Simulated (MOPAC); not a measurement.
**CH4AlNO: frequency calculation (part 1 of 2)**

System: CH4AlNO, SMILES N[C](=O)[AlH2].
Method: PM6, closed shell (MOPAC 23.2.5).

The geometry was optimised with PM6.

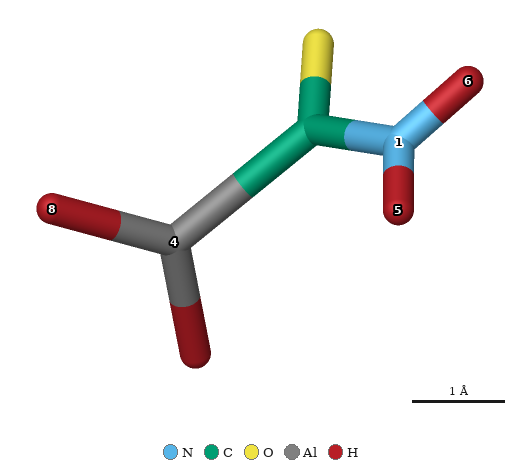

**Figure 1.** The structure (stick view, seen at a tilt; atoms are numbered from 1 in the order of the input). Sticks mark near contacts. Bond lengths as drawn: Al–C 1.96 Å, Al–H 1.56 Å, C–N 1.38 Å, C–O 1.22 Å and H–N 1.00 to 1.01 Å.

### Results in brief

| quantity | value |
| --- | --- |
| outcome | converged |
| heat of formation | 15.11 kcal/mol |
| basis functions | 25 |
| zero-point energy | 0.049413 hartree |
| wavenumbers, lowest and highest | 88 and 2851 cm⁻¹ |
| hardware | 1 thread of Intel Xeon (Granite Rapids), 16 GiB of memory available, shared host |
| peak memory | 0.071 GiB |

### Notes

MOPAC's energies along a path are heats of formation.

### Input (calc.mop)
```
PM6 THERMO FORCE AUX(PRECISION=6) THREADS=1
PM6 frequencies

N      0.642429 1     0.950660 1     0.937528 1
C     -0.373080 1     0.487090 1     0.117831 1
O     -1.467532 1     1.026064 1     0.094818 1
Al    -0.172246 1    -1.059648 1    -1.076540 1
H      1.555382 1     0.548190 1     0.997027 1
H      0.478382 1     1.750755 1     1.530280 1
H      0.316911 1    -0.764401 1    -2.530483 1
H     -0.556570 1    -2.454779 1    -0.488104 1
```

Launched with:
```bash
mopac calc.mop
```

### Log
```
MOPAC v23.2.5
PM6 CALCULATION RESULTS

 *  PM6        - The PM6 Hamiltonian to be used
 *  FORCE      - FORCE CALCULATION SPECIFIED
 *  THREADS=1  - MULTI-THREADING NOT USED
 *  AUX        - OUTPUT AUXILIARY INFORMATION
 *  THERMO     - THERMODYNAMIC QUANTITIES TO BE CALCULATED
PM6 THERMO FORCE AUX(PRECISION=6) THREADS=1
 PM6 frequencies

   ATOM   CHEMICAL          X               Y               Z
  NUMBER   SYMBOL      (ANGSTROMS)     (ANGSTROMS)     (ANGSTROMS)

     1       N          0.64242900  *   0.95066000  *   0.93752800  *
     2       C         -0.37308000  *   0.48709000  *   0.11783100  *
     3       O         -1.46753200  *   1.02606400  *   0.09481800  *
     4      Al         -0.17224600  *  -1.05964800  *  -1.07654000  *
     5       H          1.55538200  *   0.54819000  *   0.99702700  *
     6       H          0.47838200  *   1.75075500  *   1.53028000  *
     7       H          0.31691100  *  -0.76440100  *  -2.53048300  *
     8       H         -0.55657000  *  -2.45477900  *  -0.48810400  *

          CARTESIAN COORDINATES

    NO.       ATOM           X           Y           Z

     1         N          0.6424      0.9507      0.9375
     2         C         -0.3731      0.4871      0.1178
     3         O         -1.4675      1.0261      0.0948
     4        Al         -0.1722     -1.0596     -1.0765
     5         H          1.5554      0.5482      0.9970
     6         H          0.4784      1.7508      1.5303
     7         H          0.3169     -0.7644     -2.5305
     8         H         -0.5566     -2.4548     -0.4881

           Empirical Formula: C H4 N O Al  =     8 atoms

      MOLECULAR POINT GROUP   :   Cs

      RHF CALCULATION, NO. OF DOUBLY OCCUPIED LEVELS = 11

          HEAT OF FORMATION =      15.108976 KCALS/MOLE

          CARTESIAN COORDINATE DERIVATIVES

   NUMBER  ATOM         X            Y            Z

     1       N      0.047790    -0.015514     0.007224
     2       C     -0.078479    -0.001432     0.042922
     3       O      0.034683    -0.013122    -0.021136
     4      Al     -0.020117     0.028709    -0.020550
     5       H      0.003979    -0.003209    -0.012709
     6       H     -0.007404     0.012198    -0.005334
     7       H      0.011025    -0.005159     0.003794
     8       H      0.008524    -0.002472     0.005790

 DIPOLE           X         Y         Z       TOTAL
 POINT-CHG.    -1.349    -4.614    -0.002     4.808
 HYBRID        -0.733     0.915    -0.001     1.172
 SUM           -2.082    -3.700    -0.003     4.245

          GRADIENT NORM =   0.12144

          MOLECULAR WEIGHT =   73.03

          ROTATIONAL CONSTANTS IN CM(-1)

          A =    0.35819799   B =    0.14070380   C =    0.10601052

           PRINCIPAL MOMENTS OF INERTIA IN UNITS OF 10**(-40)*GRAM-CM**2

          A =       78.1488   B =      198.9481   C =      264.0564

          ORIENTATION OF MOLECULE IN FORCE CALCULATION

    NO.       ATOM         X         Y         Z

     1          N      -1.6445    0.4392    0.0003
     2          C      -0.2596    0.4392    0.0003
     3          O       0.3762    1.4807    0.0003
     4         Al       0.8178   -1.2035   -0.0004
     5          H      -2.2144   -0.3819   -0.0007
     6          H      -2.1428    1.3167    0.0001
     7          H       1.2209   -1.7787    1.3951
     8          H       1.2183   -1.7791   -1.3963

    FIRST DERIVATIVES WILL BE USED IN THE CALCULATION OF SECOND DERIVATIVES

          ESTIMATED TIME TO COMPLETE CALCULATION =        0.00 SECONDS

    FOR POINT-GROUP Cs   THERE ARE   2 UNIQUE SYMMETRY FUNCTIONS.

 STEP:   1 TIME =     0.01 SECS, INTEGRAL =      0.01 TIME LEFT: 172799.99
 STEP:   2 TIME =     0.00 SECS, INTEGRAL =      0.01 TIME LEFT: 172799.99
 STEP:   3 TIME =     0.00 SECS, INTEGRAL =      0.01 TIME LEFT: 172799.99
 STEP:   4 TIME =     0.01 SECS, INTEGRAL =      0.02 TIME LEFT: 172799.98
 STEP:   5 TIME =     0.00 SECS, INTEGRAL =      0.02 TIME LEFT: 172799.98
 STEP:   6 TIME =     0.00 SECS, INTEGRAL =      0.02 TIME LEFT: 172799.98
 STEP:   7 TIME =     0.01 SECS, INTEGRAL =      0.02 TIME LEFT: 172799.98
 STEP:   8 TIME =     0.00 SECS, INTEGRAL =      0.02 TIME LEFT: 172799.98
 STEP:   9 TIME =     0.00 SECS, INTEGRAL =      0.02 TIME LEFT: 172799.98
 STEP:  10 TIME =     0.01 SECS, INTEGRAL =      0.03 TIME LEFT: 172799.97
 STEP:  11 TIME =     0.00 SECS, INTEGRAL =      0.03 TIME LEFT: 172799.97
 STEP:  12 TIME =     0.00 SECS, INTEGRAL =      0.03 TIME LEFT: 172799.97
 STEP:  13 TIME =     0.01 SECS, INTEGRAL =      0.04 TIME LEFT: 172799.96
 STEP:  14 TIME =     0.00 SECS, INTEGRAL =      0.04 TIME LEFT: 172799.96
 STEP:  15 TIME =     0.00 SECS, INTEGRAL =      0.04 TIME LEFT: 172799.96
 STEP:  16 TIME =     0.01 SECS, INTEGRAL =      0.05 TIME LEFT: 172799.95
 STEP:  17 TIME =     0.00 SECS, INTEGRAL =      0.05 TIME LEFT: 172799.95
 STEP:  18 TIME =     0.01 SECS, INTEGRAL =      0.05 TIME LEFT: 172799.95
 STEP:  19 TIME =     0.00 SECS, INTEGRAL =      0.05 TIME LEFT: 172799.95
 STEP:  20 TIME =     0.00 SECS, INTEGRAL =      0.05 TIME LEFT: 172799.95
 STEP:  21 TIME =     0.01 SECS, INTEGRAL =      0.06 TIME LEFT: 172799.94
 STEP:  22                       INTEGRAL =      0.06 TIME LEFT: 172799.94
 STEP:  23                       INTEGRAL =      0.06 TIME LEFT: 172799.94
 STEP:  24                       INTEGRAL =      0.06 TIME LEFT: 172799.94

(To convert to Hartree/Bohr^2, multiply by (10^(-21) x N x a0^2)/(4.184 x 627.51) =  0.0642)

           FORCE MATRIX IN MILLIDYNES/ANGSTROM

                  N  1       C  2       O  3      Al  4       H  5       H  6
 ------------------------------------------------------------------------------
     N    1  13.313857
     C    2   5.836066  16.464401
     O    3   1.998647  11.050423  12.880891
    Al    4   0.285596   3.513441   0.572865   8.656146
     H    5   4.119404   0.593511   0.184453   0.098976   4.657312
     H    6   3.971716   0.822551   0.144733   0.086219   0.508968   4.568586
     H    7   0.050225   0.186754   0.061780   3.756149   0.009345   0.015619
     H    8   0.050077   0.187294   0.061756   3.756167   0.009214   0.015521

                  H  7       H  8
 ------------------------------
     H    7   3.898054
     H    8   0.202339   3.898054

          HEAT OF FORMATION =      15.108976 KCALS/MOLE

          ZERO POINT ENERGY      31.007 KCAL/MOL

           NORMAL COORDINATE ANALYSIS (Total motion = 1 Angstrom)

   Root No.       1         2         3         4         5         6         7         8

                 1 A"      1 A'      2 A"      2 A'      3 A"      4 A"      3 A'      5 A"

                  87.8     204.3     315.5     403.6     419.6     595.6     659.5     683.8

           1   -0.0000    0.0699    0.0000   -0.0069    0.0000   -0.0000    0.0122    0.0000
           2   -0.0000   -0.0752    0.0000   -0.0966    0.0000    0.0000   -0.0021    0.0000
           3    0.0269   -0.0000   -0.0552   -0.0000   -0.0324   -0.0275    0.0000   -0.0358
           4    0.0000    0.0767   -0.0000   -0.0157    0.0000    0.0000    0.0101   -0.0000
           5    0.0000    0.0527   -0.0000    0.0376    0.0000    0.0000    0.0104   -0.0000
           6   -0.0062    0.0000    0.0913    0.0000   -0.0220   -0.0569    0.0000    0.1113
           7   -0.0000   -0.0374   -0.0000    0.1197    0.0000   -0.0000    0.0005    0.0000
           8    0.0000    0.1159    0.0000   -0.0489   -0.0000    0.0000    0.0160    0.0000
           9   -0.0297    0.0000   -0.0218   -0.0000    0.0234    0.0033    0.0000   -0.0410
          10    0.0000   -0.0435    0.0000   -0.0555   -0.0000    0.0000   -0.0387   -0.0000
          11    0.0000   -0.0366    0.0000    0.0718    0.0000   -0.0000   -0.0303    0.0000
          12    0.0016   -0.0000    0.0008    0.0000   -0.0125    0.0287   -0.0000   -0.0138
          13   -0.0000    0.1353   -0.0000    0.1221   -0.0000    0.0000    0.0227    0.0000
          14   -0.0000   -0.1211   -0.0001   -0.1936   -0.0001   -0.0000   -0.0095    0.0001
          15    0.0764   -0.0000    0.3133   -0.0000    0.3396    0.0212    0.0000   -0.2328
          16   -0.0000   -0.0117    0.0000   -0.1624   -0.0000   -0.0000   -0.0052   -0.0000
          17   -0.0000   -0.1219    0.0000   -0.1920   -0.0000   -0.0001   -0.0123   -0.0001
          18    0.0355   -0.0001   -0.1386   -0.0001    0.1718    0.3906   -0.0000    0.3397
          19   -0.3444   -0.1261    0.0932   -0.0450   -0.0876    0.1278    0.3613   -0.0650
          20   -0.2257   -0.0998   -0.1410    0.0672    0.1590   -0.1782    0.2423    0.0818
          21    0.0086   -0.0018   -0.0856   -0.0041    0.0818   -0.0868   -0.0025    0.0425
          22    0.3444   -0.1261   -0.0931   -0.0450    0.0876   -0.1278    0.3613    0.0650
          23    0.2257   -0.0998    0.1411    0.0672   -0.1591    0.1783    0.2423   -0.0819
          24    0.0088    0.0018   -0.0856    0.0042    0.0817   -0.0867    0.0027    0.0425

   Root No.       9        10        11        12        13        14        15        16

                 4 A'      5 A'      6 A'      7 A'      8 A'      9 A'     10 A'      6 A"

                 747.5     839.0    1108.4    1390.1    1614.2    1743.4    2587.9    2619.2

           1    0.0967   -0.0054    0.0556   -0.1464   -0.0668   -0.0423   -0.0001   -0.0000
           2   -0.0191    0.0017    0.0820    0.0337    0.0022   -0.0243   -0.0003   -0.0000
           3   -0.0000    0.0000    0.0000    0.0000    0.0000   -0.0000   -0.0000    0.0000
           4    0.0488    0.0023   -0.0058    0.2416    0.0102    0.1912   -0.0002   -0.0000
           5   -0.0950    0.0006   -0.0219   -0.1117   -0.0215    0.3398    0.0010   -0.0000
           6   -0.0000   -0.0000   -0.0000   -0.0000   -0.0000    0.0001    0.0000   -0.0011
           7   -0.0538    0.0033   -0.0461    0.0025    0.0095   -0.1312   -0.0001   -0.0000
           8   -0.0417    0.0027   -0.0422    0.0192    0.0147   -0.2317   -0.0003    0.0000
           9   -0.0000   -0.0000   -0.0000    0.0000   -0.0000   -0.0000    0.0000    0.0001
          10   -0.0446    0.0174   -0.0031   -0.0158   -0.0020    0.0069    0.0090    0.0000
          11    0.0621   -0.0266    0.0055    0.0247    0.0012   -0.0067   -0.0130    0.0000
          12    0.0000   -0.0000   -0.0000    0.0000   -0.0000   -0.0000   -0.0000   -0.0316
          13   -0.0719    0.0135    0.4137   -0.1212    0.3568   -0.0103    0.0020    0.0000
          14    0.1050   -0.0107   -0.1886    0.0122   -0.2869    0.0052    0.0030   -0.0000
          15    0.0000    0.0000   -0.0001   -0.0000   -0.0001   -0.0000   -0.0001   -0.0006
          16    0.2927   -0.0292   -0.2983   -0.3522    0.3510    0.2106    0.0028   -0.0000
          17    0.1075   -0.0153   -0.1508   -0.1291    0.2412    0.1274   -0.0021   -0.0000
          18    0.0000    0.0000   -0.0001   -0.0001    0.0001    0.0000   -0.0000   -0.0002
          19   -0.0489   -0.2272   -0.0029    0.0062    0.0007    0.0042   -0.1206    0.1285
          20    0.0927    0.3319   -0.0079    0.0081    0.0028    0.0057    0.1728   -0.1828
          21    0.0127    0.2080   -0.0061   -0.0161   -0.0001    0.0119   -0.4397    0.4284
          22   -0.0489   -0.2272   -0.0029    0.0062    0.0007    0.0043   -0.1206   -0.1285
          23    0.0927    0.3320   -0.0078    0.0081    0.0028    0.0058    0.1726    0.1825
          24   -0.0126   -0.2078    0.0061    0.0161    0.0001   -0.0119    0.4399    0.4285

   Root No.      17        18

                11 A'     12 A'

                2819.0    2851.3

           1    0.0302   -0.0343
           2   -0.0482   -0.0516
           3   -0.0000   -0.0000
           4    0.0048   -0.0025
           5   -0.0023   -0.0040
           6   -0.0000   -0.0000
           7   -0.0001    0.0014
           8   -0.0006    0.0016
           9   -0.0000   -0.0000
          10   -0.0000   -0.0004
          11   -0.0000    0.0004
          12    0.0000    0.0000
          13   -0.0086    0.5202
          14   -0.0472    0.7265
          15   -0.0000    0.0003
          16   -0.4648   -0.0295
          17    0.7507    0.0066
          18    0.0002    0.0000
          19   -0.0013    0.0012
          20    0.0018   -0.0022
          21   -0.0022    0.0024
          22   -0.0013    0.0011
          23    0.0018   -0.0022
          24    0.0022   -0.0024

           MASS-WEIGHTED COORDINATE ANALYSIS (NORMAL COORDINATES)

   Root No.       1         2         3         4         5         6         7         8

                 1 A"      1 A'      2 A"      2 A'      3 A"      4 A"      3 A'      5 A"

                  87.8     204.3     315.5     403.6     419.6     595.6     659.5     683.8

           1   -0.0000    0.3182    0.0000   -0.0295    0.0000   -0.0000    0.0674    0.0000
           2   -0.0001   -0.3422    0.0001   -0.4119    0.0001    0.0000   -0.0114    0.0001
           3    0.1644   -0.0001   -0.3536   -0.0001   -0.2383   -0.1767    0.0000   -0.2132
           4    0.0000    0.3230   -0.0000   -0.0618    0.0000    0.0000    0.0520   -0.0000
           5    0.0000    0.2219   -0.0002    0.1482    0.0001    0.0001    0.0532   -0.0002
           6   -0.0351    0.0001    0.5419    0.0000   -0.1497   -0.3392    0.0000    0.6134
           7   -0.0000   -0.1816   -0.0000    0.5451    0.0000   -0.0000    0.0027    0.0000
           8    0.0001    0.5637    0.0001   -0.2229   -0.0001    0.0000    0.0947    0.0001
           9   -0.1941    0.0002   -0.1492   -0.0001    0.1838    0.0229    0.0000   -0.2611
          10    0.0000   -0.2745    0.0000   -0.3285   -0.0000    0.0000   -0.2979   -0.0000
          11    0.0000   -0.2312    0.0000    0.4250    0.0000   -0.0001   -0.2331    0.0000
          12    0.0134   -0.0000    0.0069    0.0001   -0.1270    0.2565   -0.0001   -0.1139
          13   -0.0000    0.1651   -0.0000    0.1396   -0.0000    0.0000    0.0337    0.0000
          14   -0.0000   -0.1478   -0.0002   -0.2214   -0.0002   -0.0000   -0.0142    0.0001
          15    0.1255   -0.0001    0.5386   -0.0000    0.6694    0.0366    0.0000   -0.3716
          16   -0.0000   -0.0143    0.0000   -0.1857   -0.0000   -0.0000   -0.0077   -0.0000
          17   -0.0000   -0.1487    0.0001   -0.2196   -0.0001   -0.0002   -0.0183   -0.0002
          18    0.0583   -0.0001   -0.2383   -0.0001    0.3386    0.6743   -0.0000    0.5423
          19   -0.5655   -0.1539    0.1601   -0.0514   -0.1727    0.2206    0.5370   -0.1038
          20   -0.3706   -0.1218   -0.2424    0.0768    0.3135   -0.3076    0.3601    0.1306
          21    0.0141   -0.0022   -0.1472   -0.0047    0.1612   -0.1498   -0.0037    0.0679
          22    0.5655   -0.1539   -0.1601   -0.0514    0.1727   -0.2206    0.5370    0.1037
          23    0.3706   -0.1218    0.2425    0.0768   -0.3136    0.3077    0.3601   -0.1307
          24    0.0144    0.0022   -0.1471    0.0048    0.1610   -0.1497    0.0040    0.0678

   Root No.       9        10        11        12        13        14        15        16

                 4 A'      5 A'      6 A'      7 A'      8 A'      9 A'     10 A'      6 A"

                 747.5     839.0    1108.4    1390.1    1614.2    1743.4    2587.9    2619.2

           1    0.4517   -0.0305    0.2863   -0.4709   -0.3650   -0.0906   -0.0005   -0.0000
           2   -0.0893    0.0094    0.4221    0.1083    0.0119   -0.0520   -0.0019   -0.0000
           3   -0.0001    0.0001    0.0001    0.0000    0.0000   -0.0001   -0.0002    0.0002
           4    0.2113    0.0119   -0.0278    0.7197    0.0519    0.3789   -0.0012   -0.0000
           5   -0.4109    0.0033   -0.1043   -0.3329   -0.1089    0.6736    0.0051   -0.0000
           6   -0.0001   -0.0000   -0.0000   -0.0001   -0.0000    0.0002    0.0000   -0.0054
           7   -0.2689    0.0198   -0.2535    0.0086    0.0553   -0.3001   -0.0005   -0.0000
           8   -0.2083    0.0164   -0.2325    0.0659    0.0858   -0.5299   -0.0020    0.0000
           9   -0.0001   -0.0001   -0.0000    0.0000   -0.0000   -0.0001    0.0002    0.0007
          10   -0.2892    0.1359   -0.0218   -0.0706   -0.0152    0.0204    0.0673    0.0000
          11    0.4025   -0.2076    0.0393    0.1101    0.0094   -0.0199   -0.0969    0.0001
          12    0.0001   -0.0001   -0.0000    0.0000   -0.0000   -0.0000   -0.0000   -0.2325
          13   -0.0902    0.0204    0.5715   -0.1046    0.5234   -0.0059    0.0029    0.0000
          14    0.1316   -0.0162   -0.2605    0.0105   -0.4208    0.0030    0.0043   -0.0000
          15    0.0000    0.0000   -0.0001   -0.0000   -0.0001   -0.0000   -0.0001   -0.0009
          16    0.3669   -0.0440   -0.4120   -0.3039    0.5149    0.1209    0.0040   -0.0000
          17    0.1348   -0.0231   -0.2083   -0.1114    0.3539    0.0732   -0.0030   -0.0000
          18    0.0000    0.0000   -0.0001   -0.0001    0.0002    0.0000   -0.0000   -0.0002
          19   -0.0613   -0.3428   -0.0040    0.0053    0.0010    0.0024   -0.1737    0.1829
          20    0.1161    0.5008   -0.0108    0.0070    0.0041    0.0033    0.2488   -0.2601
          21    0.0159    0.3138   -0.0084   -0.0139   -0.0002    0.0068   -0.6332    0.6098
          22   -0.0613   -0.3428   -0.0040    0.0054    0.0010    0.0025   -0.1736   -0.1830
          23    0.1162    0.5009   -0.0108    0.0070    0.0041    0.0033    0.2485    0.2598
          24   -0.0158   -0.3135    0.0084    0.0139    0.0002   -0.0068    0.6333    0.6099

   Root No.      17        18

                11 A'     12 A'

                2819.0    2851.3

           1    0.1238   -0.1384
           2   -0.1974   -0.2082
           3   -0.0001   -0.0000
           4    0.0182   -0.0093
           5   -0.0088   -0.0149
           6   -0.0000   -0.0000
           7   -0.0002    0.0062
           8   -0.0027    0.0067
           9   -0.0000   -0.0001
          10   -0.0000   -0.0020
          11   -0.0000    0.0023
          12    0.0000    0.0000
          13   -0.0094    0.5633
          14   -0.0519    0.7866
          15   -0.0000    0.0003
          16   -0.5110   -0.0320
          17    0.8254    0.0071
          18    0.0002    0.0000
          19   -0.0014    0.0012
          20    0.0020   -0.0024
          21   -0.0024    0.0026
          22   -0.0014    0.0012
          23    0.0020   -0.0024
          24    0.0025   -0.0026

          DESCRIPTION OF VIBRATIONS

 VIBRATION          1    1A"         ATOM PAIR     ENERGY CONTRIBUTION    RADIAL
 FREQUENCY            87.76         Al4 -- H 7         +47.4% (334.0%)      0.0%
 TRANSITION DIPOLE   0.1187         Al4 -- H 8         +47.4% (334.0%)      0.0%
 TRAVEL (Ang.)       0.0000         N 1 -- H 5          +2.0% ( 69.4%)      0.0%
 REDUCED MASS        0.4549         N 1 -- C 2          +1.3% ( 55.9%)      0.0%
 EFFECTIVE MASS      2.8591
 FORCE CONSTANT      0.0021
```

The MOPAC run behind this (8 atoms in its input) took 0.1 s (wall time) on one thread of Intel Xeon 6975P-C (Granite Rapids). The machine was shared with other jobs, which can slow a run.
